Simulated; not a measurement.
# 4-layer 2H-WSTe (2H stacking) in a perpendicular field

What dipole does a perpendicular field induce in the 4-layer 2H-WSTe (2H stacking)? A positive field points along +c.

Main program and level: unnamed code; plane-wave DFT, PBE-D3(BJ), built-in PAW (set soft_1); PAW set soft_1.

## Step 1: The structure

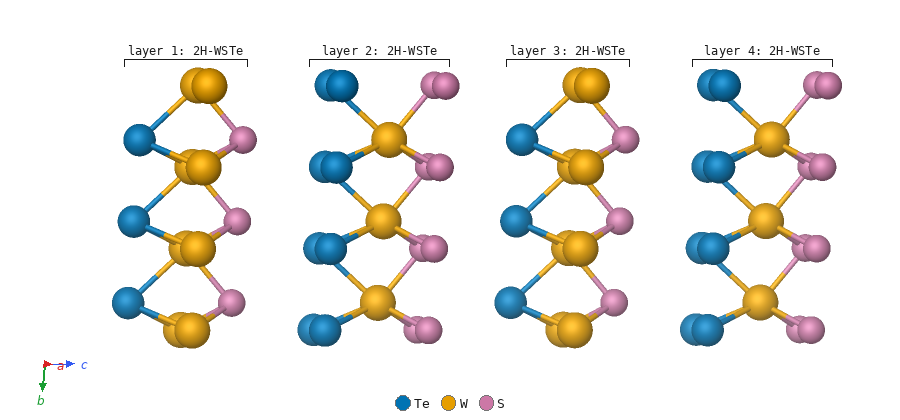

The starting structure, seen from the side, with the c axis across the page (tellurium blue, tungsten orange, sulfur pink). 1×3×1 cells are drawn. Bonds to atoms that aren't drawn are left out. Some periodic images of atoms are drawn too.

The cell holds 12 atoms: 4 Te, 4 W and 4 S. Cell: a = 3.365 Å, b = 3.365 Å, c = 79.605 Å, α = 90.0°, β = 90.0°, γ = 120.0°. Regions: layer 1: 2H-WSTe, 3 atoms (1 Te, 1 W and 1 S); layer 2: 2H-WSTe, 3 atoms (1 Te, 1 W and 1 S); layer 3: 2H-WSTe, 3 atoms (1 Te, 1 W and 1 S); layer 4: 2H-WSTe, 3 atoms (1 Te, 1 W and 1 S). Vacuum lies along c.

## Step 2: Relaxation

The starting cell is a guess, so the in-plane lattice and the atoms are relaxed first, with the slab cut off from its images along the normal.

input.yaml

```yaml
crystal:
  lattice:
    - [3.365, 0.0, 0.0]
    - [-1.6825, 2.9141754837, 0.0]
    - [0.0, 0.0, 79.6046007688]
  atoms:
    - { symbol: Te, position: [0.3333333333, 0.6666666667, 0.3473417332] }
    - { symbol: W, position: [0.0, 0.0, 0.3736734868] }
    - { symbol: S, position: [0.3333333333, 0.6666666667, 0.3939929337] }
    - { symbol: Te, position: [0.0, 0.0, 0.4335635109] }
    - { symbol: W, position: [0.3333333333, 0.6666666667, 0.4598952645] }
    - { symbol: S, position: [0.0, 0.0, 0.4802147114] }
    - { symbol: Te, position: [0.3333333333, 0.6666666667, 0.5197852886] }
    - { symbol: W, position: [0.0, 0.0, 0.5461170422] }
    - { symbol: S, position: [0.3333333333, 0.6666666667, 0.5664364891] }
    - { symbol: Te, position: [0.0, 0.0, 0.6060070663] }
    - { symbol: W, position: [0.3333333333, 0.6666666667, 0.6323388199] }
    - { symbol: S, position: [0.0, 0.0, 0.6526582668] }
  periodic: [true, true, false]
kpoints:
  mp_grid: { grid: [12, 12, 1] }
hamiltonian:
  xc: pbe
  dispersion: d3bj
  pseudopotentials: { kind: paw, paw: { folder: soft_1 } }
scf:
  occupations: { method: fermi_dirac, width: 0.05 }
  convergence: { dr2_threshold: 1.0e-09 }
relax:
  f_tol: 0.004
  max_steps: 90
  cell: {}
output:
  write_potential: true
  write_density: true
  volumetric_format: npy
```

Started as:

```
> dft run input.yaml --threads 4 --pin off --max-ram 8192MiB --backend cpu --events-out ev --progress --plain --runs-dir out
```

Numbers of over 12 decimals in the logs are rounded to 6 here.

The program printed:

```text
Warning: relax.cell: scf.convergence.dr2_threshold = 1e-9 eV is looser than the 1.01970959832e-10 eV advised for a relaxation that steers and ends on the stress (1e-10 eV for each atom of the cell: 12, times the square of relax.cell.stress_2d_tol = 0.05 N/m over 34.3 Å (the atoms' height at the walk's start and 5 Å past either face), 1.458e-2 GPa, over a crystal's default 0.05). What an SCF threshold leaves in a stress goes as its square root, and in the free energy as the threshold itself, and one threshold admits the most on a small cell: [figures from the program's tests cut] Set scf.convergence.dr2_threshold to 1.01970959832e-10 eV or tighter. [rest of the remark cut]
Engine: dft, aarch64-unknown-linux-gnu
Pseudopotentials: kind: paw
Pseudopotential: Te, paw, valence charge 16, recommended cutoff 420 eV (normal), soft_1/Te.paw
Pseudopotential: W, paw, valence charge 14, recommended cutoff 420 eV (normal), soft_1/W.paw
Pseudopotential: S, paw, valence charge 6, recommended cutoff 420 eV (normal), soft_1/S.paw
Functional definition: PBE
  parameter kappa = 0.804
  parameter beta = 0.066725
  exchange = pbe_x(kappa = kappa, mu = beta*pi^2/3)
  correlation = pbe_c(beta = beta)
Crystal: 12 atoms, lattice volume = 780.619 Å³
Basis set: ecut = 420 eV, 15387 PW (Γ), exchange–correlation on 48×48×1080 points (8 copies of the dense FFT grid, shifted against one another)
Bands: 87, of which v1, the nominal top of the filled ones, is band 72 counted from 1 (71 counted from 0)
Symmetry: 6 space group operations
Space group: P3m1 (ITA 156), of the structure as read, at distance tolerance 9.2e-5 Å
k-points: 19 of 144 (time reversal used)
Non-local potential: Te, projectors of the file, l = 0: 2, l = 1: 2, l = 2: 2, l = 3: 1
Non-local potential: W, projectors of the file, l = 0: 3, l = 1: 2, l = 2: 2, l = 3: 1
Non-local potential: S, projectors of the file, l = 0: 2, l = 1: 2, l = 2: 1
PAW form: soft (Blöchl's): semilocal exchange-correlation on the pseudo side does not see the compensation charge
PAW one-centre angular grid: Te, 590 points (default); XC on 64 Gauss nodes
PAW one-centre angular grid: W, 590 points (default); XC on 64 Gauss nodes
PAW one-centre angular grid: S, 110 points (default); XC on 64 Gauss nodes
Initial density: superposition of atomic densities (neutral atoms: chi_scale 0, normalization atom)
Initial wavefunctions: pseudopotential atomic-orbital guess
Functional: x = pbe(κ = 0.804, μ = 0.219515), c = pbe(β = 0.066725)
SCF iter   1: F=—  HF=-73082.126487 eV  |F-HF|=—  |Δ(HF+E_count)|=         —  Δρ=2.05e-2  dr2=1.59e1  ethr=3.10e-3  ⟨swp⟩=13.6  Hψ=10782  notcnv=0  defer=1
preconditioner: auto → Resta (q_TF=auto, 2.058 Å⁻¹)  ε∞=3.3  [insulator: Δε(μ)=0.982 eV  Ē_g=7.508 eV  σ=0.050 eV  W_gap=1.00  n_scr=52 (ndim 8)  ℏωp=11.3 eV  f_vac=0.646  D(μ)=0.00/eV (n_scr^D=0)  ε∞_Penn≈3.3  vacuum switching on, ρ_ref=4.1e-3 e/Å³]
SCF iter   2: F=—  HF=-73151.981467 eV  |F-HF|=—  |Δ(HF+E_count)|=    6.99e1  Δρ=1.04e-1  dr2=3.57e4  ethr=3.10e-3  ⟨swp⟩=11.0  Hψ=5545  notcnv=0  defer=165  recentre
preconditioner: auto → LDOS  [metal: Δε(μ)=0.025 eV  Ē_g=8.101 eV  σ=0.050 eV  W_gap=0.12  n_scr=52 (ndim 8)  ℏωp=11.2 eV  f_vac=0.646  D(μ)=10.86/eV (n_scr^D=40)  β→1.0]
SCF iter   3: F=—  HF=-73081.821255 eV  |F-HF|=—  |Δ(HF+E_count)|=    7.02e1  Δρ=1.86e-2  dr2=1.37e1  ethr=3.10e-3  ⟨swp⟩=5.8  Hψ=3827  notcnv=0  defer=51
SCF iter   4: F=—  HF=-73081.572296 eV  |F-HF|=—  |Δ(HF+E_count)|=   2.49e-1  Δρ=1.74e-2  dr2=1.14e1  ethr=3.10e-3  ⟨swp⟩=2.3  Hψ=2249  notcnv=0  defer=61
SCF iter   5: F=—  HF=-73081.130383 eV  |F-HF|=—  |Δ(HF+E_count)|=   4.42e-1  Δρ=1.44e-2  dr2=8.08e0  ethr=3.10e-3  ⟨swp⟩=1.8  Hψ=2107  notcnv=0  defer=69
SCF iter   6: F=—  HF=-73080.407703 eV  |F-HF|=—  |Δ(HF+E_count)|=   7.23e-1  Δρ=6.49e-3  dr2=2.19e0  ethr=3.10e-3  ⟨swp⟩=3.8  Hψ=2865  notcnv=0  defer=92
SCF iter   7: F=—  HF=-73080.316906 eV  |F-HF|=—  |Δ(HF+E_count)|=   9.08e-2  Δρ=3.24e-3  dr2=7.40e0  ethr=1.52e-3  ⟨swp⟩=4.2  Hψ=3064  notcnv=0  defer=96  recentre
SCF iter   8: F=—  HF=-73080.323076 eV  |F-HF|=—  |Δ(HF+E_count)|=   6.17e-3  Δρ=2.12e-3  dr2=2.33e-1  ethr=1.52e-3  ⟨swp⟩=3.9  Hψ=2323  notcnv=0  defer=78
SCF iter   9: F=—  HF=-73080.316991 eV  |F-HF|=—  |Δ(HF+E_count)|=   6.09e-3  Δρ=9.05e-4  dr2=4.00e-1  ethr=1.62e-4  ⟨swp⟩=2.9  Hψ=2634  notcnv=0  defer=99
SCF iter  10: F=—  HF=-73080.310183 eV  |F-HF|=—  |Δ(HF+E_count)|=   6.81e-3  Δρ=7.99e-4  dr2=7.92e-1  ethr=1.62e-4  ⟨swp⟩=2.3  Hψ=1706  notcnv=0  defer=100
SCF iter  11: F=—  HF=-73080.309552 eV  |F-HF|=—  |Δ(HF+E_count)|=   6.31e-4  Δρ=6.79e-4  dr2=2.99e-1  ethr=1.62e-4  ⟨swp⟩=2.7  Hψ=1927  notcnv=0  defer=100
SCF iter  12: F=—  HF=-73080.307867 eV  |F-HF|=—  |Δ(HF+E_count)|=   1.69e-3  Δρ=5.16e-4  dr2=1.57e-1  ethr=1.62e-4  ⟨swp⟩=2.7  Hψ=1981  notcnv=0  defer=74
SCF iter  13: F=—  HF=-73080.306466 eV  |F-HF|=—  |Δ(HF+E_count)|=   1.40e-3  Δρ=2.33e-4  dr2=2.03e-3  ethr=1.09e-4  ⟨swp⟩=1.4  Hψ=1669  notcnv=0  defer=74
SCF iter  14: F=—  HF=-73080.306749 eV  |F-HF|=—  |Δ(HF+E_count)|=   2.83e-4  Δρ=2.07e-4  dr2=2.62e-3  ethr=1.41e-6  ⟨swp⟩=2.8  Hψ=2721  notcnv=0  defer=74
SCF iter  15: F=—  HF=-73080.306576 eV  |F-HF|=—  |Δ(HF+E_count)|=   1.73e-4  Δρ=9.76e-5  dr2=2.23e-3  ethr=1.41e-6  ⟨swp⟩=2.6  Hψ=2243  notcnv=0  defer=74
SCF iter  16: F=—  HF=-73080.306614 eV  |F-HF|=—  |Δ(HF+E_count)|=   3.82e-5  Δρ=1.01e-4  dr2=6.80e-4  ethr=1.41e-6  ⟨swp⟩=2.3  Hψ=2025  notcnv=0  defer=74
SCF iter  17: F=—  HF=-73080.306553 eV  |F-HF|=—  |Δ(HF+E_count)|=   6.11e-5  Δρ=2.71e-5  dr2=2.14e-5  ethr=4.72e-7  ⟨swp⟩=2.8  Hψ=2302  notcnv=0  defer=73
SCF iter  18: F=—  HF=-73080.306525 eV  |F-HF|=—  |Δ(HF+E_count)|=   2.79e-5  Δρ=1.81e-5  dr2=1.19e-5  ethr=1.48e-8  ⟨swp⟩=3.0  Hψ=2856  notcnv=0  defer=73
SCF iter  19: F=—  HF=-73080.306486 eV  |F-HF|=—  |Δ(HF+E_count)|=   3.90e-5  Δρ=7.10e-6  dr2=1.37e-6  ethr=8.27e-9  ⟨swp⟩=3.0  Hψ=2506  notcnv=0  defer=73
SCF iter  20: F=—  HF=-73080.306486 eV  |F-HF|=—  |Δ(HF+E_count)|=   1.25e-7  Δρ=4.54e-6  dr2=3.49e-7  ethr=9.51e-10  ⟨swp⟩=3.0  Hψ=2809  notcnv=0  defer=73
SCF iter  21: F=—  HF=-73080.306487 eV  |F-HF|=—  |Δ(HF+E_count)|=   2.08e-7  Δρ=2.85e-6  dr2=1.66e-7  ethr=2.42e-10  ⟨swp⟩=3.1  Hψ=2577  notcnv=0  defer=73
SCF iter  22: F=—  HF=-73080.306487 eV  |F-HF|=—  |Δ(HF+E_count)|=   1.11e-7  Δρ=1.68e-6  dr2=1.21e-7  ethr=1.15e-10  ⟨swp⟩=3.0  Hψ=2446  notcnv=0  defer=73
SCF iter  23: F=—  HF=-73080.306487 eV  |F-HF|=—  |Δ(HF+E_count)|=   4.73e-8  Δρ=8.42e-7  dr2=1.75e-8  ethr=8.43e-11  ⟨swp⟩=2.5  Hψ=1998  notcnv=0  defer=73
[...]
relax step   7: F+E_penalty+E_count = -73081.94700674 eV  Δ(F+E_penalty+E_count) = -1.248e-2 eV  max|allowed force component| = 1.743e-2 eV/Å  Δτ_max = 0.0650 Å  P = +0.067 N/m  Ω = 761.101 Å³  energy of the carried Pulay correction = +1.514e-3 eV  fix = [c, alpha, beta]  reactions: c +0.000 N/m  (16 SCF iters, accepted)
relax step   8: F+E_penalty+E_count = -73081.94724670 eV  Δ(F+E_penalty+E_count) = -2.400e-4 eV  max|allowed force component| = 3.104e-2 eV/Å  Δτ_max = 0.0224 Å  P = +0.059 N/m  Ω = 761.425 Å³  energy of the carried Pulay correction = +1.489e-3 eV  fix = [c, alpha, beta]  reactions: c +0.000 N/m  (12 SCF iters, accepted)
relax step   9: F+E_penalty+E_count = -73081.94741390 eV  Δ(F+E_penalty+E_count) = -1.672e-4 eV  max|allowed force component| = 6.618e-3 eV/Å  Δτ_max = 0.0176 Å  P = +0.043 N/m  Ω = 761.363 Å³  energy of the carried Pulay correction = +1.494e-3 eV  fix = [c, alpha, beta]  reactions: c +0.000 N/m  (12 SCF iters, accepted)
relax step  10: F+E_penalty+E_count = -73081.94741695 eV  Δ(F+E_penalty+E_count) = -3.049e-6 eV  max|allowed force component| = 1.674e-3 eV/Å  Δτ_max = 0.0063 Å  P = -0.015 N/m  Ω = 761.548 Å³  energy of the carried Pulay correction = +1.479e-3 eV  fix = [c, alpha, beta]  reactions: c -0.000 N/m  (10 SCF iters, accepted)
Initial wavefunctions: pseudopotential atomic-orbital guess (no wavefunctions were taken with the density)
iter 1 solved again at ethr=3.34e-7 eV; its pass at ethr=3.10e-3 eV (dr2=4.81e-4 eV) is discarded
SCF iter   1: F=—  HF=-73081.945780 eV  |F-HF|=—  |Δ(HF+E_count)|=         —  Δρ=2.17e-5  dr2=6.92e-7  ethr=3.34e-7  ⟨swp⟩=6.8  Hψ=18634  notcnv=0
SCF iter   2: F=—  HF=-73081.945732 eV  |F-HF|=—  |Δ(HF+E_count)|=   4.74e-5  Δρ=6.48e-6  dr2=8.17e-7  ethr=4.80e-10  ⟨swp⟩=5.2  Hψ=5674  notcnv=0
SCF iter   3: F=—  HF=-73081.945732 eV  |F-HF|=—  |Δ(HF+E_count)|=   2.17e-9  Δρ=5.99e-6  dr2=1.89e-6  ethr=4.80e-10  ⟨swp⟩=3.7  Hψ=3429  notcnv=0
SCF iter   4: F=—  HF=-73081.945732 eV  |F-HF|=—  |Δ(HF+E_count)|=   1.71e-7  Δρ=2.04e-6  dr2=2.09e-7  ethr=4.80e-10  ⟨swp⟩=2.9  Hψ=2589  notcnv=0
SCF iter   5: F=—  HF=-73081.945732 eV  |F-HF|=—  |Δ(HF+E_count)|=   1.91e-8  Δρ=1.12e-6  dr2=3.54e-8  ethr=1.45e-10  ⟨swp⟩=3.1  Hψ=2600  notcnv=0
SCF iter   6: F=—  HF=-73081.945732 eV  |F-HF|=—  |Δ(HF+E_count)|=  5.68e-10  Δρ=4.72e-7  dr2=4.03e-9  ethr=2.46e-11  ⟨swp⟩=3.1  Hψ=2819  notcnv=0
SCF iter   7: F=—  HF=-73081.945732 eV  |F-HF|=—  |Δ(HF+E_count)|=   2.15e-9  Δρ=2.20e-7  dr2=1.13e-9  ethr=2.80e-12  ⟨swp⟩=3.2  Hψ=3173  notcnv=0
SCF iter   8: F=-73081.945732 eV  HF=-73081.945732 eV  |F-HF|=4.80e-10  |Δ(HF+E_count)|=   1.02e-9  Δρ=9.17e-8  dr2=6.44e-11  ethr=1.00e-12  ⟨swp⟩=18.3  Hψ=14207  notcnv=0
SCF 11 converged in 8 iterations: F = -73081.945732 eV  dr2 = 6.44e-11
relax step  11: F+E_penalty+E_count = -73081.94573231 eV  Δ(F+E_penalty+E_count) = +1.685e-3 eV  max|allowed force component| = 1.856e-3 eV/Å  Δτ_max = 0.0000 Å  P = -0.002 N/m  Ω = 761.548 Å³  fix = [c, alpha, beta]  reactions: c -0.000 N/m  stress off target by 2.15e-3 N/m on what of the cell is left free  SCF on the basis re-selected at this cell (its energy is not comparable with the rows above)  (8 SCF iters)
basis re-selected at this cell: Δ(F+E_penalty+E_count) = +1.685e-3 eV, ΔP = +0.013 N/m vs the last step (what re-selecting the basis moved, of the pressure what is left beyond the Pulay correction that the steps carried, after the strain that the cell walked since its last selection, with what the two solves' SCF thresholds leave and, on support functions, any second-order correction that the steps lacked; it is no m [...]
WARN: The output density's exchange-correlation potential varies sharply where the density is thin. Do not read a vacuum level from v_tot or v_xc, or from such a field of the output density. On a cell that repeats whose density bears no net charge and no dipole along the vacuum's axis use v_es (v_loc + v_h of the components); under efield.dipole_correction with no amplitude use v_es + v_field, which holds any externa [...]
SCF converged after 8 iterations
Free energy (F): -73081.945732 eV
Harris-Foulkes:  -73081.945732 eV  (|F-HF|=4.80e-10)
Internal energy: -73081.932905 eV  (E = F + TS)
E sigma→0 (E₀):  -73081.939318 eV
Entropy (-TS):   -0.012828 eV (-1.069 meV/atom)
Fermi energy:    -4.390909 eV
--- Per-component energies (eV) ---
  E_band       = -4074.494158
  E_kinetic    = 2808.140833
  E_local      = -2253678.236502  (includes V_loc(G=0)·N_el)
  E_nonlocal   = 303.706228
  E_hartree    = 1125217.446849
  E_xc         = -1918.698686
  E_vxc        = -1667.832812  (∫ρ·V_xc dr)
  E_paw        = -55432.654406  (= ΣΔE_a)
  E_vpaw       = -2275.163203  (= ΣTr[D̂ρ^β])
  E_aug_tail   = 0.000939  (compensation charges beyond the density's cutoff)
  E_ewald      = 1109623.882414
  E_disp       = -5.520574  (pairwise vdW)
  E_smearing   = -0.012828  (= −TS)
  E_closure    = -0.000000  (closes the sum)
  Σ components = -73081.945732   (vs F -73081.945732, Δ=0.00e0)
--- Forces (eV/Å), atoms counted from 1 ---
  atom   1  Te    -0.00000000    -0.00000000    -0.00045491
  atom   2  W      0.00000000     0.00000000     0.00043385
  atom   3  S      0.00000000    -0.00000000    -0.00069354
  atom   4  Te    -0.00000000     0.00000000    -0.00064763
  atom   5  W      0.00000000    -0.00000000     0.00073188
  atom   6  S     -0.00000000     0.00000000     0.00059754
  atom   7  Te    -0.00000000    -0.00000000    -0.00163856
  atom   8  W      0.00000000     0.00000000     0.00098426
  atom   9  S      0.00000000     0.00000000     0.00185650
  atom  10  Te     0.00000000     0.00000000    -0.00165729
  atom  11  W      0.00000000    -0.00000000     0.00082703
  atom  12  S     -0.00000000     0.00000000    -0.00033549
  max |Σ_I F_I| component: 3.64e-6 eV/Å
--- 2D stress c σ (N/m, compression-positive) ---
       -0.002152       0.000000      -0.000000
        0.000000      -0.002152      -0.000000
       -0.000000      -0.000000      -0.000000
  P = ½ c Tr σ = -0.0022 N/m
--- Band table (eV; the first three rows and the last of 19) ---
  k-point 0: bands = [... 68 lower, -5.2117, -4.8673, -4.5859, -4.2662, -2.9633, -2.9633, -2.5345, -2.5345, ... 11 higher]
  k-point 1: bands = [... 68 lower, -5.3081, -4.9756, -4.6551, -4.3808, -3.0126, -2.8971, -2.5781, -2.4761, ... 11 higher]
  k-point 2: bands = [... 68 lower, -5.4554, -5.4176, -5.0632, -4.6684, -3.5437, -3.0436, -2.9750, -2.7475, ... 11 higher]
  k-point 18: bands = [... 68 lower, -5.9229, -5.4969, -5.1478, -4.6681, -4.2199, -3.7828, -3.4406, -3.4152, ... 11 higher]
  the weakly bound empty levels are not read free of the cell's end (no_gap_told)
--- Relaxed structure (10 steps of the walk, 9 accepted, 1 SCFs on fresh bases) ---
  F+E_penalty+E_count = -73081.94573231 eV   max|allowed force component| = 1.856e-3 eV/Å   (the final SCF, on the basis selected at the relaxed cell)
  cell:  # Å, volume = 761.5481 Å³
    - [3.323642, 0.0, 0]
    - [-1.661821, 2.878359, 0]
    - [0, 0, 79.6046007688]
  atoms:
    - { symbol: Te, position: [0.333333, 0.666667, 0.357140] }
    - { symbol: W, position: [0, -2.7755575615628895e-17, 0.381344] }
    - { symbol: S, position: [0.333333, 0.666667, 0.400010] }
    - { symbol: Te, position: [0, -2.775557561562893e-17, 0.438211] }
    - { symbol: W, position: [0.333333, 0.666667, 0.462382] }
    - { symbol: S, position: [0, -2.775557561562893e-17, 0.481033] }
    - { symbol: Te, position: [0.333333, 0.666667, 0.519175] }
    - { symbol: W, position: [0, -2.7755575615628907e-17, 0.543351] }
    - { symbol: S, position: [0.333333, 0.666667, 0.561978] }
    - { symbol: Te, position: [0, -2.775557561562893e-17, 0.600133] }
    - { symbol: W, position: [0.333333, 0.666667, 0.624340] }
    - { symbol: S, position: [0, -2.775557561562893e-17, 0.642928] }
```

Run time: 12 min. Hardware: 4 threads of Arm Neoverse V1, shared host; peak memory 2.5 GiB.

Step by step:

| step | energy less that of the first step (eV) | largest force component (eV/Å) | volume (Å³) |
| --- | --- | --- | --- |
| 1 | 0.0000 | 2.1380 | 780.62 |
| 2 | -1.4185 | 0.9660 | 760.65 |
| 3 | -1.5600 | 0.1865 | 759.35 |
| 4 | -1.6056 | 0.0874 | 760.33 |
| 5 | -1.6280 | 0.1152 | 759.39 |
| 6 | -1.6229 | 0.1461 | 760.43 |
| 7 | -1.6405 | 0.0174 | 761.10 |
| 8 | -1.6408 | 0.0310 | 761.42 |
| 9 | -1.6409 | 0.0066 | 761.36 |
| 10 | -1.6409 | 0.0017 | 761.55 |
| 11* | -1.6392 | 0.0019 | 761.55 |

Relaxation steps marked * repeat the geometry before them on a plane-wave basis chosen anew for their cell, so energy and pressure can jump there. Relaxation step 6 was tried and not accepted.

The run keeps the 6 symmetry operations that it works with, so distortions that break them were not tested.

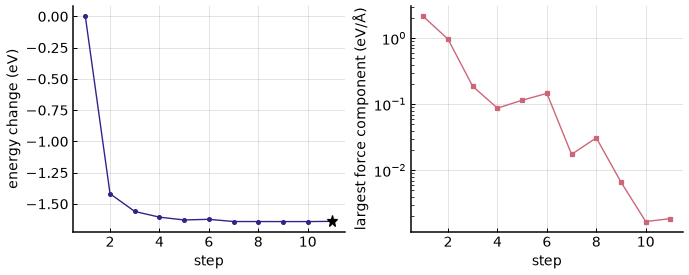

Energy and largest force along the relaxation. Stars mark steps on a basis chosen anew.

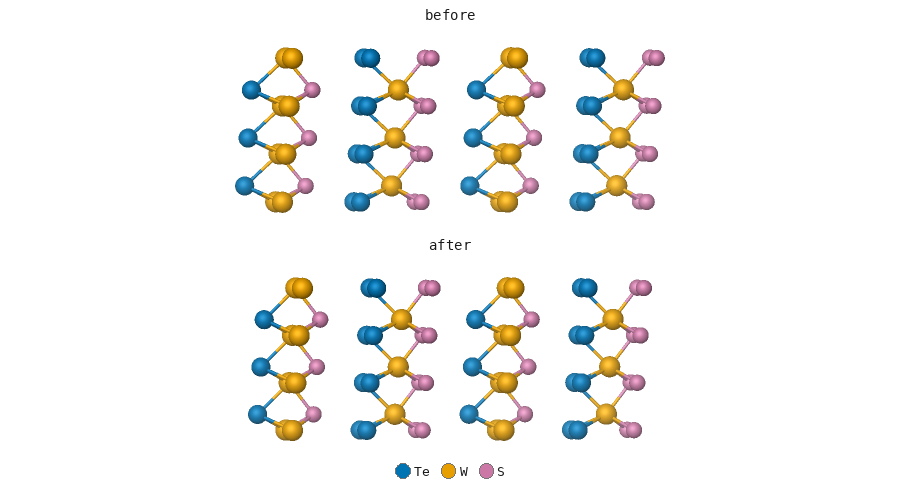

Before and after, at one scale. Bonds to atoms that aren't drawn are left out.

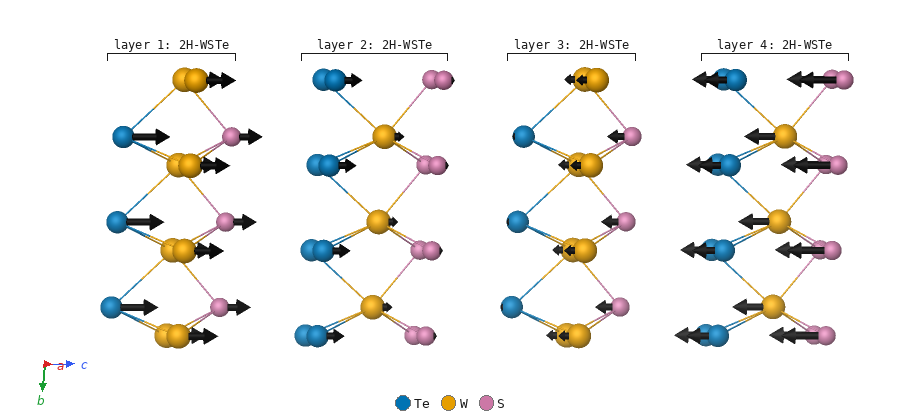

Displacements in the relaxation, exaggerated, measured against the changing cell; the longest in the cell stands for 0.78 Å. Bonds to atoms that aren't drawn are left out. 1×3×1 cells are drawn. Some periodic images of atoms are drawn too.

| cell as run | before | after | change |
| --- | --- | --- | --- |
| a (Å) | 3.365 | 3.324 | -1.2 % |
| b (Å) | 3.365 | 3.324 | -1.2 % |

The atoms that moved most (Å, along periodic axes as changes of fractional coordinates times the final cell, across vacuum about the mean position):

| atom | dx | dy | dz | length |
| --- | --- | --- | --- | --- |
| Te1 | 0.000 | 0.000 | 0.780 | 0.780 |
| S12 | 0.000 | 0.000 | -0.775 | 0.775 |
| W11 | 0.000 | 0.000 | -0.637 | 0.637 |
| W2 | 0.000 | 0.000 | 0.611 | 0.611 |
| S3 | 0.000 | 0.000 | 0.479 | 0.479 |
| Te10 | 0.000 | 0.000 | -0.468 | 0.468 |
| Te4 | 0.000 | 0.000 | 0.370 | 0.370 |
| S9 | 0.000 | 0.000 | -0.355 | 0.355 |

Numbers from this step:

```yaml
energy_at_zero_smearing: -73081.9393 eV
```

The lattice constant a goes from 3.365 to 3.324 Å.

(Part 1 of 2 ends here.)

[Logs are printed without paths, hosts, clocks, repeated set-up lines and the standing remarks that a program may print on its own settings, such as how far it seeks lower states.]

[Hosts, paths, dates, database ids (printed as entryN), source tags and the programs' standing remarks are cut or masked in the printed files.]

[Maps of the electrostatic potential energy from the program leave out the sawtooth potential of an applied field or a dipole correction, so their vacuum need not be flat; planar profiles and work functions include it.]
